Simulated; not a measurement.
**Er4Cl: a trial structure relaxed**

The task: take a trial cell of Er4Cl to zero force and stress.

Computed with an electronic-structure code (DFT PBE, scalar-relativistic, plane waves, PAW; 4f electrons in the core of a trivalent norm-conserving potential, unless a step's input says otherwise).

### 1 The starting structure

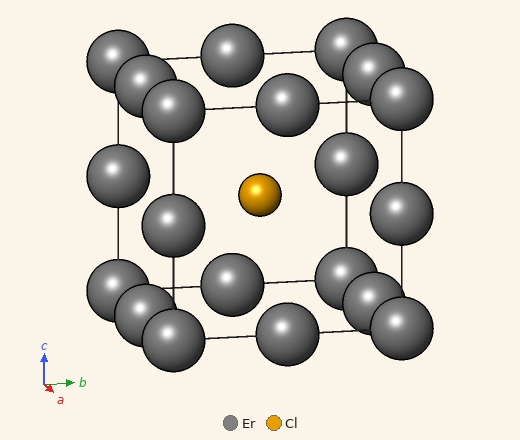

Start, viewed slightly off an axis; erbium grey, chlorine amber. Atoms on the faces are drawn again on the opposite ones.

Coordinates:

```cif
data_structure
_symmetry_space_group_name_H-M 'Pm-3m'
_symmetry_Int_Tables_number 221
_cell_length_a 5.2127
_cell_length_b 5.2127
_cell_length_c 5.2127
_cell_angle_alpha 90.000
_cell_angle_beta 90.000
_cell_angle_gamma 90.000
_cell_volume 141.64
loop_
_atom_site_label
_atom_site_type_symbol
_atom_site_symmetry_multiplicity
_atom_site_Wyckoff_symbol
_atom_site_fract_x
_atom_site_fract_y
_atom_site_fract_z
_atom_site_occupancy
Er1 Er 3 d 0.50000 0.00000 0.00000 1
Er2 Er 1 a 0.00000 0.00000 0.00000 1
Cl1 Cl 1 b 0.50000 0.50000 0.50000 1
```

Recipe of the guess: random cell by space group and Wyckoff sites (Pm-3m, No. 221). Lengths come from tabulated atomic sizes and are only a guess.

### 2 The guess as it stands, on a coarse mesh

Input file input.yaml:

```yaml
crystal:
  lattice:
    - [5.21271804, 0.0, 0.0]
    - [0.0, 5.21271804, 0.0]
    - [0.0, 0.0, 5.21271804]
  atoms:
    - { symbol: Er, position: [0.5, 0.0, 0.0] }
    - { symbol: Er, position: [0.0, 0.5, 0.0] }
    - { symbol: Er, position: [0.0, 0.0, 0.5] }
    - { symbol: Er, position: [0.0, 0.0, 0.0] }
    - { symbol: Cl, position: [0.5, 0.5, 0.5] }
basis:
  ecutwfc: 770
kpoints:
  mp_grid: { grid: [4, 4, 4] }
hamiltonian:
  xc: pbe
  pseudopotentials:
    kind: paw
    paw: { Er: "pseudopotentials/pbe/nc/lanthanide_3plus/Er.nc.paw" }
scf:
  occupations: { method: gaussian, width: 0.1 }
  lower_state_search: "off"
output:
  forces: true
  stress: true
  eigenvalues: true
```

Command:

```
dft run input.yaml --threads 1 --pin off --max-ram 2560MiB --backend cpu --events-out ev --progress --plain --runs-dir out
```

The log of the run, shortened:

```text
Warning: RAYON_NUM_THREADS=1 ignored (pool sized by the plan → 1); use --threads N
Er: read from a norm-conserving record beside PAW files; such a site has no one-centre terms, and under a hybrid no exact exchange with its core (scaled_semilocal), whatever hamiltonian.pseudopotentials.frozen_core_exchange says
[...]
Pseudopotentials: kind: paw
Pseudopotential: Er, nc, valence charge 11, recommended cutoff 761.918815 eV (normal), <dir>
Pseudopotential: Cl, paw, valence charge 7, recommended cutoff 420 eV (normal), Cl.paw
Functional definition: PBE
[...]
Crystal: 5 atoms, lattice volume = 141.642 Å³
Basis set: ecut = 770 eV, 6931 PW (Γ), exchange–correlation on 96×96×96 points (8 copies of the dense FFT grid, shifted against one another)
[...]
SCF converged after 9 iterations
Free energy (F): -5988.386614 eV
[...]
E sigma→0 (E₀):  -5988.374187 eV
Entropy (-TS):   -0.024854 eV (-4.971 meV/atom)
Fermi energy:    9.467335 eV
[...]
--- Forces (eV/Å), atoms counted from 1 ---
  atom   1  Er     0.00000000    -0.00000000    -0.00000000
  atom   2  Er     0.00000000    -0.00000000     0.00000000
  atom   3  Er     0.00000000    -0.00000000    -0.00000000
  atom   4  Er    -0.00000000     0.00000000    -0.00000000
  atom   5  Cl     0.00000000     0.00000000     0.00000000
[...]
--- Stress (GPa, compression-positive) ---
        9.552261       0.000000       0.000000
        0.000000       9.552261       0.000000
        0.000000       0.000000       9.552261
  P = ⅓ Tr σ = 9.5523 GPa (95.523 kbar)
--- Band table (eV; the first three rows and the last of 10) ---
[...]
```

Run time: 7.8 s. Hardware: 1 thread of Arm Neoverse V1, shared host; peak memory 0.44 GiB.

The probe gives pressure 9.6 GPa, largest force 0.00 eV/Å, gap on this mesh none (metal). A guess like this is first relaxed loosely on the coarse mesh.

(Continued in part 2 of 3.)
